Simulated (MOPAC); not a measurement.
# BNH3O (SMILES N[B]O) at PM7

Aim: the vertical ionisation energy of BNH3O at PM7, from 2 runs. 

Program for the calculation: MOPAC 23.2.5.

12 further runs of the same task are left out: 12 set aside as unsound or not needed.

## Step 1: The system as given

The species is BNH3O (6 atoms), meant as a doublet with charge 0. As SMILES, `N[B]O`. The shape was relaxed beforehand at PM7. This is one conformer, not always the lowest.

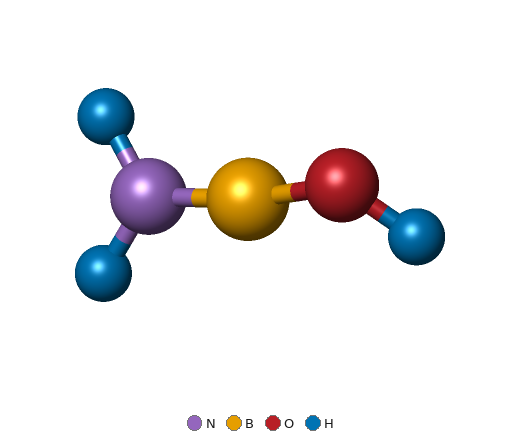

Viewed from a chosen angle; nitrogen purple, boron amber, oxygen red, hydrogen blue.

## Step 2: Vibrational wavenumbers at PM7

Input file bh3no.mop:

```
DOUBLET FORCE UHF THERMO PM7 THREADS=1 AUX(PRECISION=6)
BH3NO charge 0
N[B]O
N -0.852545 1 0.160712 1 -0.608269 1
B 0.196858 1 -0.100027 1 0.156485 1
O 1.306281 1 -0.164096 1 0.913365 1
H -1.729708 1 -0.325174 1 -0.563461 1
H -0.892671 1 0.895841 1 -1.291423 1
H 1.699387 1 -0.993461 1 1.174702 1
```

The run is started by

```
$ mopac bh3no.mop
```

bh3no.out, shortened:

```text
MOPAC v23.2.5
PM7 CALCULATION RESULTS
[...]
           Empirical Formula: H3 N O B  =     6 atoms
      MOLECULAR POINT GROUP   :   C1
[...]
 DIPOLE           X         Y         Z       TOTAL
 POINT-CHG.    -1.881    -1.296    -0.241     2.297
 HYBRID        -0.100    -0.013    -0.066     0.120
 SUM           -1.980    -1.309    -0.307     2.394
          GRADIENT NORM =   0.02004
[...]
          ZERO POINT ENERGY      22.202 KCAL/MOL
[...]
 FREQUENCY           137.43         N 1 -- H 5         +27.2% (250.3%)     46.2%
[...]
 FREQUENCY           309.14         O 3 -- H 6         +36.2% ( 74.6%)      0.0%
[...]
 FREQUENCY          1635.42         N 1 -- H 5         +41.6% ( 54.5%)      1.0%
[...]
 FREQUENCY          2701.98         O 3 -- H 6         +99.4% ( 99.7%)     98.5%
[...]
 FREQUENCY          2733.90         N 1 -- H 5         +50.5% ( 72.8%)     98.5%
[...]
 FREQUENCY          2800.83         N 1 -- H 4         +50.6% ( 69.6%)     98.0%
[...]
   TEMP. (K)   PARTITION FUNCTION   H.O.F.    ENTHALPY  HEAT CAPACITY ENTROPY
                                   KCAL/MOL   CAL/MOLE    CAL/K/MOL  CAL/K/MOL
 298.00  VIB.     0.3632D+01                  1107.1161     7.7760     6.2782
         ROT.     0.6962D+04                   888.2803     2.9808    20.5640
         INT.     0.2528D+05                  1995.3964    10.7568    26.8422
         TRA.     0.2806D+27                  1480.4672     4.9680    37.2577
         TOT.                      -62.798    3475.8636    15.7248    64.0999
 200.00  VIB.     0.1995D+01                   465.9863     5.2523     3.7028
         ROT.     0.3828D+04                   596.1613     2.9808    19.3753
[...]
           FORCE CONSTANT IN CARTESIAN COORDINATES (Millidynes/A)
    ATOM   CHEMICAL       X               Y               Z
   NUMBER   SYMBOL  FORCE CONSTANT  FORCE CONSTANT  FORCE CONSTANT
      1       N        9.232484        4.620170        2.357117
      2       B       12.108345        0.656568        0.653569
      3       O        7.053684        1.914730        0.238896
      4       H        2.084136        2.401848        0.914793
      5       H        2.079919        2.487111        0.854510
      6       H        2.439640        1.881735        0.145868
[...]
 * JOB ENDED NORMALLY *
[...]
```

It took 0.12 s on 1 thread of Arm Neoverse N1, shared host.

## Step 3: The singlet cation: a single-point energy at PM7

Input file job.mop:

```
PM7 1SCF CHARGE=1 DISP THREADS=1 AUX(PRECISION=6)
BH3NO

N     -0.852545 +1     0.160712 +1    -0.608269 +1
B      0.196858 +1    -0.100027 +1     0.156485 +1
O      1.306281 +1    -0.164096 +1     0.913365 +1
H     -1.729708 +1    -0.325174 +1    -0.563461 +1
H     -0.892671 +1     0.895841 +1    -1.291423 +1
H      1.699387 +1    -0.993461 +1     1.174702 +1
```

The run is started by

```
$ mopac job.mop
```

job.out, shortened:

```text
MOPAC v23.2.5
PM7 CALCULATION RESULTS
[...]
           Empirical Formula: H3 N O B  =     6 atoms
      MOLECULAR POINT GROUP   :   C1
[...]
     SCF FIELD WAS ACHIEVED
[...]
                              SUM =         95.41567 KCAL/MOL = FINAL HEAT OF FORMATION
          TOTAL ENERGY            =       -572.66204 EV
          ELECTRONIC ENERGY       =      -1275.78469 EV
          CORE-CORE REPULSION     =        703.12265 EV
          COSMO AREA              =         78.35 SQUARE ANGSTROMS
          COSMO VOLUME            =         58.88 CUBIC ANGSTROMS
          IONIZATION POTENTIAL    =         16.967936 EV
          HOMO LUMO ENERGIES (EV) =        -16.968 -6.606
          NO. OF FILLED LEVELS    =          8
          MOLECULAR WEIGHT        =         43.8398         POINT GROUP:  C1
[...]
                             CARTESIAN COORDINATES
   1    N       -0.852545000     0.160712000    -0.608269000
   2    B        0.196858000    -0.100027000     0.156485000
   3    O        1.306281000    -0.164096000     0.913365000
   4    H       -1.729708000    -0.325174000    -0.563461000
   5    H       -0.892671000     0.895841000    -1.291423000
   6    H        1.699387000    -0.993461000     1.174702000
           Empirical Formula: H3 N O B  =     6 atoms
      MOLECULAR POINT GROUP   :   C1
[...]
              NET ATOMIC CHARGES AND DIPOLE CONTRIBUTIONS
  ATOM NO.   TYPE          CHARGE      No. of ELECS.   s-Pop       p-Pop
    1          N          -0.460728        5.4607     1.49722     3.96350
    2          B           0.848400        2.1516     0.63062     1.52098
    3          O          -0.465425        6.4654     1.73269     4.73273
    4          H           0.331275        0.6687     0.66872
    5          H           0.334297        0.6657     0.66570
    6          H           0.412181        0.5878     0.58782
 DIPOLE           X         Y         Z       TOTAL
 POINT-CHG.    -2.165    -1.236    -1.480     2.900
 HYBRID        -0.041    -0.124    -0.003     0.131
 SUM           -2.207    -1.360    -1.483     2.986
[...]
 * JOB ENDED NORMALLY *
[...]
```

It took 0.04 s on 1 thread of Arm Neoverse N1, shared host.

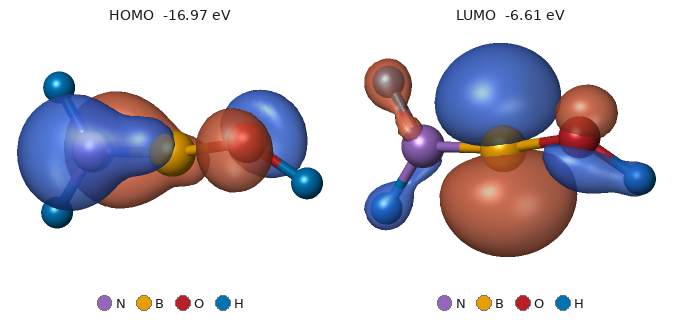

Frontier orbitals of this run, surfaces at ±0.2 Å^-3/2.

## Step 4: Results

At PM7:

| quantity | value |
| --- | --- |
| run 2, PM7: heat of formation | -62.8 kcal/mol |
| run 2, PM7: lowest harmonic wavenumber | 137 cm⁻¹ |
| run 2, PM7: highest harmonic wavenumber | 2801 cm⁻¹ |
| run 2, PM7: zero-point energy | 92.9 kJ/mol |
| singlet cation: total energy | -21.04494 Eh |
| singlet cation: HOMO energy | -16.97 eV |
| singlet cation: LUMO energy | -6.61 eV |
| singlet cation: HOMO–LUMO gap | 10.36 eV |
| singlet cation: dispersion energy | -0.53 kJ/mol |
| singlet cation: heat of formation | 95.4 kcal/mol |
| vertical ionisation energy (to the singlet cation) | 6.861 eV |

What this shows: Removing an electron at fixed nuclei costs 6.86 eV (158 kcal/mol). Only the singlet of the ionised species was computed; a triplet could lie lower. All 12 modes (run 2, PM7) are real, so the shape is a minimum at this level.
